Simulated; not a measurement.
# RbSrCl3: response at fixed volumes

This session takes RbSrCl3 and sets out to find the volume at zero pressure and see how it responds at chosen volumes.

Computed with an electronic-structure code (DFT PBEsol, scalar-relativistic, plane waves, PAW, unless a step's input says otherwise).

## 1. Starting point

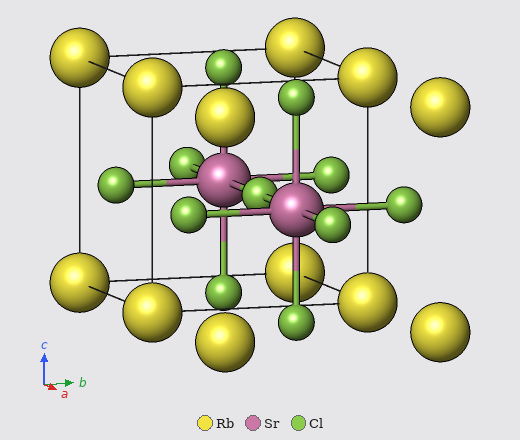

Start, viewed slightly off an axis; rubidium yellow, strontium pink, chlorine green. 2×1×1 cells are drawn. Atoms on the faces are drawn again on the opposite ones.

As a file:

```cif
data_structure
_symmetry_space_group_name_H-M 'P 1'
_symmetry_Int_Tables_number 1
_cell_length_a 5.9800
_cell_length_b 5.9800
_cell_length_c 5.9800
_cell_angle_alpha 90.000
_cell_angle_beta 90.000
_cell_angle_gamma 90.000
_cell_volume 213.85
loop_
_atom_site_label
_atom_site_type_symbol
_atom_site_fract_x
_atom_site_fract_y
_atom_site_fract_z
_atom_site_occupancy
Rb1 Rb 0.00000 0.00000 0.00000 1
Sr1 Sr 0.50000 0.50000 0.50000 1
Cl1 Cl 0.50000 0.50000 0.00000 1
Cl2 Cl 0.50000 0.00000 0.50000 1
Cl3 Cl 0.00000 0.50000 0.50000 1
```

This is a trial structure built by rule; it need not be a known or stable form of this composition.

This is a trial structure, the perovskite prototype, and another one may lie lower.

## 2. Seeking zero pressure, try 1

input.yaml

```yaml
crystal:
  lattice:
    - [5.98, 0.0, 0.0]
    - [0.0, 5.98, 0.0]
    - [0.0, 0.0, 5.98]
  atoms:
    - { symbol: Rb, position: [0.0, 0.0, 0.0] }
    - { symbol: Sr, position: [0.5, 0.5, 0.5] }
    - { symbol: Cl, position: [0.5, 0.5, 0.0] }
    - { symbol: Cl, position: [0.5, 0.0, 0.5] }
    - { symbol: Cl, position: [0.0, 0.5, 0.5] }
basis:
  ecutwfc: 420
kpoints:
  mp_grid: { grid: [4, 4, 4] }
hamiltonian:
  xc: pbesol
scf:
  occupations: { method: gaussian, width: 0.05 }
output:
  forces: true
  stress: true
  eigenvalues: true
```

Launch:

```console
$ dft run input.yaml --threads 1 --pin off --max-ram 1228MiB --backend cpu --events-out ev --progress --plain --runs-dir out
```

The program printed (excerpt; [...] marks lines left out):

```text
[...]
SCF converged after 6 iterations
Free energy (F): -9902.339815 eV
[...]
E sigma→0 (E₀):  -9902.339815 eV
Fermi energy:    1.999690 eV
[...]
--- Forces (eV/Å), atoms counted from 1 ---
  atom   1  Rb     0.00000000     0.00000000    -0.00000000
  atom   2  Sr     0.00000000     0.00000000     0.00000000
  atom   3  Cl     0.00000000    -0.00000000    -0.00000000
  atom   4  Cl     0.00000000    -0.00000000    -0.00000000
  atom   5  Cl     0.00000000    -0.00000000    -0.00000000
[...]
--- Stress (GPa, compression-positive) ---
       -2.846556       0.000000       0.000000
        0.000000      -2.846556       0.000000
        0.000000       0.000000      -2.846556
  P = ⅓ Tr σ = -2.8466 GPa (-28.466 kbar)
--- Band table (eV; the first three rows and the last of 10) ---
  k-point 0: bands = ["-32.9239", "-25.3672", "-14.9547", "-14.9547", "-14.9547", "-12.4253", "-12.2888", "-12.2888", "-9.4070", "-9.4070", "-9.4070", "-1.0867", "-1.0867", "-1.0867", "-0.4179", "-0.4179", "-0.4179", "-0.3420", "-0.3420", "-0.3420", "4.1148", "5.7548", "5.7549", "5.7549"]
[...]
```

Wall time 1.8 s (1 thread of Intel Xeon 6975P-C (Granite Rapids), shared host); peak memory 0.45 GiB.

## 3. Coarse point 2 of the search for the rest volume

input.yaml: that of step 2 with these lines changed.

```diff
@@ -2,5 +2,5 @@
   lattice:
-    - [5.98, 0.0, 0.0]
-    - [0.0, 5.98, 0.0]
-    - [0.0, 0.0, 5.98]
+    - [5.932336646, 0.0, 0.0]
+    - [0.0, 5.932336646, 0.0]
+    - [0.0, 0.0, 5.932336646]
   atoms:
```

Launch:

```console
$ dft run input.yaml --threads 1 --pin off --max-ram 1228MiB --backend cpu --events-out ev --progress --plain --runs-dir out
```

The program printed (excerpt; [...] marks lines left out):

```text
[...]
SCF converged after 6 iterations
Free energy (F): -9902.426892 eV
[...]
E sigma→0 (E₀):  -9902.426892 eV
Fermi energy:    2.152222 eV
[...]
--- Forces (eV/Å), atoms counted from 1 ---
  atom   1  Rb    -0.00000000     0.00000000    -0.00000000
  atom   2  Sr     0.00000000     0.00000000     0.00000000
  atom   3  Cl     0.00000000     0.00000000     0.00000000
  atom   4  Cl    -0.00000000    -0.00000000     0.00000000
  atom   5  Cl     0.00000000     0.00000000     0.00000000
[...]
--- Stress (GPa, compression-positive) ---
       -2.647919       0.000000       0.000000
        0.000000      -2.647919       0.000000
        0.000000       0.000000      -2.647919
  P = ⅓ Tr σ = -2.6479 GPa (-26.479 kbar)
--- Band table (eV; the first three rows and the last of 10) ---
  k-point 0: bands = ["-32.6813", "-25.1803", "-14.7266", "-14.7266", "-14.7266", "-12.3242", "-12.1795", "-12.1795", "-9.2215", "-9.2215", "-9.2215", "-0.9707", "-0.9707", "-0.9707", "-0.3028", "-0.3028", "-0.3028", "-0.2142", "-0.2142", "-0.2142", "4.2907", "5.9011", "5.9011", "5.9011"]
[...]
```

Run time: 1.9 s. Hardware: 1 thread of Intel Xeon 6975P-C (Granite Rapids), shared host; peak memory 0.42 GiB.

## 4. Seeking zero pressure, try 3

input.yaml: that of step 3 with these lines changed.

```diff
@@ -2,5 +2,5 @@
   lattice:
-    - [5.932336646, 0.0, 0.0]
-    - [0.0, 5.932336646, 0.0]
-    - [0.0, 0.0, 5.932336646]
+    - [5.565880873, 0.0, 0.0]
+    - [0.0, 5.565880873, 0.0]
+    - [0.0, 0.0, 5.565880873]
   atoms:
```

Launch:

```console
$ dft run input.yaml --threads 1 --pin off --max-ram 1228MiB --backend cpu --events-out ev --progress --plain --runs-dir out
```

The program printed (excerpt; [...] marks lines left out):

```text
[...]
SCF converged after 6 iterations
Free energy (F): -9902.752753 eV
[...]
E sigma→0 (E₀):  -9902.752753 eV
Fermi energy:    3.530853 eV
[...]
--- Forces (eV/Å), atoms counted from 1 ---
  atom   1  Rb    -0.00000000     0.00000000    -0.00000000
  atom   2  Sr     0.00000000    -0.00000000     0.00000000
  atom   3  Cl    -0.00000000     0.00000000    -0.00000000
  atom   4  Cl    -0.00000000    -0.00000000    -0.00000000
  atom   5  Cl     0.00000000    -0.00000000     0.00000000
[...]
--- Stress (GPa, compression-positive) ---
        0.356322       0.000000       0.000000
        0.000000       0.356322       0.000000
        0.000000       0.000000       0.356322
  P = ⅓ Tr σ = 0.3563 GPa (3.563 kbar)
--- Band table (eV; the first three rows and the last of 10) ---
  k-point 0: bands = ["-30.6335", "-23.5662", "-12.8368", "-12.8368", "-12.8368", "-11.3966", "-11.1764", "-11.1764", "-7.6240", "-7.6240", "-7.6240", "0.1200", "0.1200", "0.1200", "0.7519", "0.7519", "0.7519", "1.0052", "1.0052", "1.0052", "5.8578", "7.1254", "7.1254", "7.1254"]
[...]
```

Run time: 1.8 s. Hardware: 1 thread of Intel Xeon 6975P-C (Granite Rapids), shared host; peak memory 0.44 GiB.

Symmetry fixes shape and atoms, so only the volume is sought, on a coarse mesh:

```
try  volume (Å³/atom)  pressure (GPa)
  1            42.769           -2.85
  2            41.755           -2.65
  3            34.485            0.36
```

## 5. Single point at 0.932 V0

input.yaml: that of step 4 with these lines changed.

```diff
@@ -2,5 +2,5 @@
   lattice:
-    - [5.565880873, 0.0, 0.0]
-    - [0.0, 5.565880873, 0.0]
-    - [0.0, 0.0, 5.565880873]
+    - [5.4367, 0.0, 0.0]
+    - [0.0, 5.4367, 0.0]
+    - [0.0, 0.0, 5.4367]
   atoms:
@@ -18,3 +18,3 @@
 scf:
-  occupations: { method: gaussian, width: 0.05 }
+  occupations: { method: gaussian, width: 0.02 }
 output:
@@ -23 +23,5 @@
   eigenvalues: true
+  write_density: true
+  write_potential: true
+  elf: true
+  volumetric_format: npy
```

Launch:

```console
$ dft run input.yaml --threads 1 --pin off --max-ram 1228MiB --backend cpu --events-out ev --progress --plain --runs-dir out
```

The program printed (excerpt; [...] marks lines left out):

```text
Warning: RAYON_NUM_THREADS=1 ignored (pool sized by the plan → 1); use --threads N
[...]
Pseudopotentials: kind: paw
Pseudopotential: Rb, paw, valence charge 9, recommended cutoff 420 eV (normal), Rb.paw
Pseudopotential: Sr, paw, valence charge 10, recommended cutoff 420 eV (normal), Sr.paw
Pseudopotential: Cl, paw, valence charge 7, recommended cutoff 420 eV (normal), Cl.paw
Functional definition: PBEsol
[...]
Crystal: 5 atoms, lattice volume = 160.696 Å³
Basis set: ecut = 420 eV, 3119 PW (Γ), exchange–correlation on 80×80×80 points (8 copies of the dense FFT grid, shifted against one another)
Bands: 25, of which v1, the nominal top of the filled ones, is band 20 counted from 1 (19 counted from 0)
Symmetry: 48 space group operations
Space group: Pm-3m (ITA 221), of the structure as read, at distance tolerance 5.4e-5 Å
k-points: 10 of 64
[...]
SCF iter   1: F=—  HF=-9902.663497 eV  |F-HF|=—  |Δ(HF+E_count)|=         —  Δρ=3.21e-3  dr2=2.43e-2  ethr=1.77e-3  ⟨swp⟩=12.2  Hψ=1658  notcnv=0
[...]
SCF iter   6: F=-9902.657731 eV  HF=-9902.657731 eV  |F-HF|=3.78e-9  |Δ(HF+E_count)|=   1.22e-7  Δρ=9.06e-7  dr2=2.04e-9  ethr=9.76e-11  ⟨swp⟩=13.2  Hψ=2063  notcnv=0
[...]
SCF converged after 6 iterations
Free energy (F): -9902.657731 eV
[...]
E sigma→0 (E₀):  -9902.657731 eV
Fermi energy:    4.120415 eV
[...]
--- Forces (eV/Å), atoms counted from 1 ---
  atom   1  Rb    -0.00000000     0.00000000    -0.00000000
  atom   2  Sr     0.00000000     0.00000000     0.00000000
  atom   3  Cl     0.00000000    -0.00000000    -0.00000000
  atom   4  Cl     0.00000000    -0.00000000    -0.00000000
  atom   5  Cl     0.00000000    -0.00000000    -0.00000000
[...]
--- Stress (GPa, compression-positive) ---
        2.367492       0.000000       0.000000
        0.000000       2.367492       0.000000
        0.000000       0.000000       2.367492
  P = ⅓ Tr σ = 2.3675 GPa (23.675 kbar)
--- Band table (eV; the first three rows and the last of 10) ---
[... band rows left out ...]
[...]
```

Wall time 2.1 s (1 thread of Intel Xeon 6975P-C (Granite Rapids), shared host); peak memory 0.43 GiB.

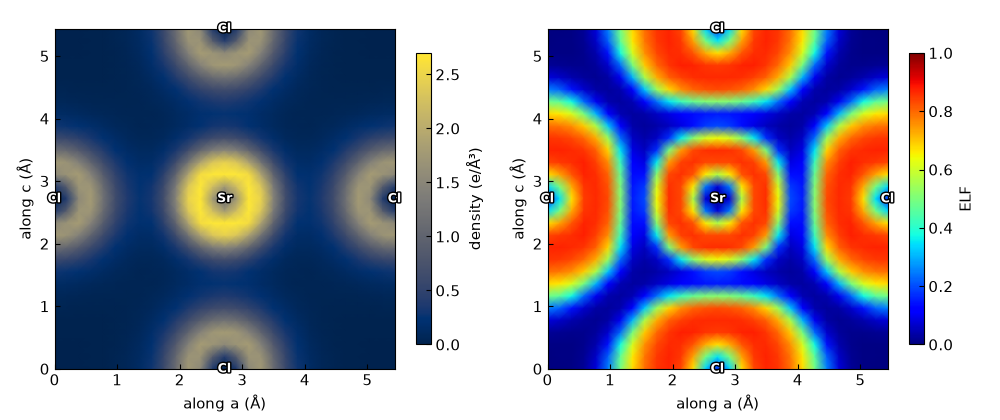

Density (left) and ELF (right) in a lattice plane of the grid's cell (edges 5.44 and 5.44 Å, at 0.500 of the third edge), which holds Sr and Cl. Only atoms in the plane are labelled. Both are smooth fields of the valence electrons: close to the nuclei they are not physical.

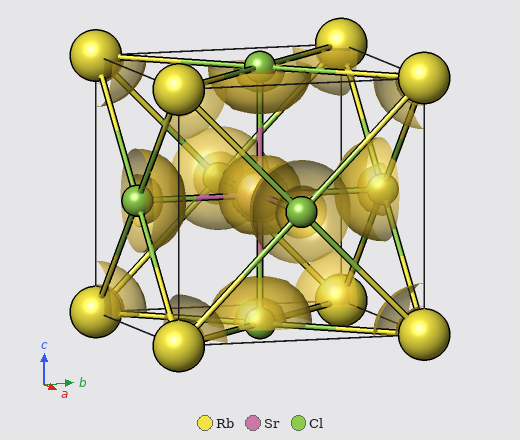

Surface of ELF = 0.82, drawn in one cell.

Outside the cores ELF peaks at 0.88 in the shell around Cl, 0.8 Å from Cl.

## 6. Elastic constants at 0.932 V0

input.yaml: that of step 5 with these lines changed.

```diff
@@ -18,3 +18,3 @@
 scf:
-  occupations: { method: gaussian, width: 0.02 }
+  occupations: { method: fixed }
 output:
@@ -23,5 +23,4 @@
   eigenvalues: true
-  write_density: true
-  write_potential: true
-  elf: true
-  volumetric_format: npy
+elastic:
+  mode: relaxed_ion
+  stencil: two_point
```

Launch:

```console
$ dft run input.yaml --threads 1 --pin off --max-ram 1228MiB --backend cpu --events-out ev --progress --plain --runs-dir out
```

The program printed (excerpt; [...] marks lines left out):

```text
Warning: RAYON_NUM_THREADS=1 ignored (pool sized by the plan → 1); use --threads N
[...]
[... 5 set-up lines as earlier in the session ...]
[...]
Crystal: 5 atoms, lattice volume = 160.696 Å³
Basis set: ecut = 420 eV, 3119 PW (Γ), exchange–correlation on 80×80×80 points (8 copies of the dense FFT grid, shifted against one another)
Bands: 25, of which v1, the nominal top of the filled ones, is band 20 counted from 1 (19 counted from 0)
[... 2 set-up lines as earlier in the session ...]
k-points: 10 of 64
[...]
  moduli (Voigt/Reuss/Hill, GPa): K = 33.17/33.17/33.17   G = 16.90/6.69/11.79   E = 31.63   ν = 0.341
  mechanically stable: yes (min eigenvalue of sym C = 4.34 GPa)
  strain η (Voigt 11):  stress-route row diagonal C_11 = 80.81 GPa, energy-path curvature d²(F+E_count+ΔE)/dδ²/Ω₀ = 80.81 GPa
         δ    σ_11 (GPa)             F (eV)   n_scf  n_hpsi   n_pw
    -2.000e-3      -2.5309       -9902.6528210       9    9260   3170   relax 0 steps, max|allowed force component| 8.84e-30 eV/Å
     2.000e-3      -2.2076       -9902.6623209       6    7434   3178   relax 0 steps, max|allowed force component| 8.80e-30 eV/Å
  strain η (Voigt 23):  stress-route row diagonal C_44 = 4.34 GPa, energy-path curvature d²(F+E_count+ΔE)/dδ²/Ω₀ = 5.52 GPa
         δ    σ_23 (GPa)             F (eV)   n_scf  n_hpsi   n_pw
    -2.000e-3      -0.0087       -9902.6577213       7    9803   3178   relax 0 steps, max|allowed force component| 1.38e-30 eV/Å
     2.000e-3       0.0087       -9902.6577213       6    8524   3178   relax 0 steps, max|allowed force component| 1.26e-30 eV/Å
```

It took 12 s on 1 thread of Intel Xeon 6975P-C (Granite Rapids), shared host; peak memory 0.48 GiB.

The cell stands under 2.4 GPa, so these are stress–strain coefficients at that pressure.

What follows for a polycrystal (Hill averages; density 2.888 g/cm³):

| quantity | value |
| --- | --- |
| bulk modulus B | 33.2 GPa |
| shear modulus G | 11.8 GPa |
| B/G | 2.81 |
| universal anisotropy index | 7.63 |
| sound speeds v_l, v_t | 4115, 2021 m/s |
| Debye temperature Θ | 213 K |

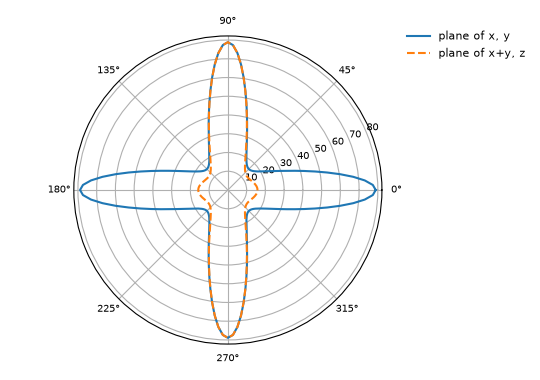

Young's modulus (GPa, as the radius) by direction in planes through the Cartesian axes; the angle runs from the first direction named to the second, and planes that repeat another are left out.

## 7. What came out

| quantity | value |
| --- | --- |
| reference volume V0, last point of the coarse search | 34.49 Å³/atom at 0.4 GPa |
| pressure, gap at 0.932 V0 | 2.4 GPa, 4.80 eV |
| C11, C12, C44 (relaxed-ion at 0.932 V0) | 81, 9, 4 GPa |
| B, G, E (Hill) (relaxed-ion at 0.932 V0) | 33, 12, 32 GPa |
| Poisson ratio (relaxed-ion at 0.932 V0) | 0.34 |
| Debye temperature at 0.932 V0 | 213 K |

In words: It is stable against strain at 0.932 V0: the least eigenvalue of C is 4 GPa. By Pugh's rule of thumb B/G = 2.81 (over 1.75) points to a ductile solid (a rule drawn from metals; insulators like this are brittle in practice); Young's modulus ranges from about 12 to 79 GPa with direction.

The gaps are Kohn-Sham values of a semilocal functional, not quasiparticle or optical gaps. Such gaps usually fall short of the measured ones.
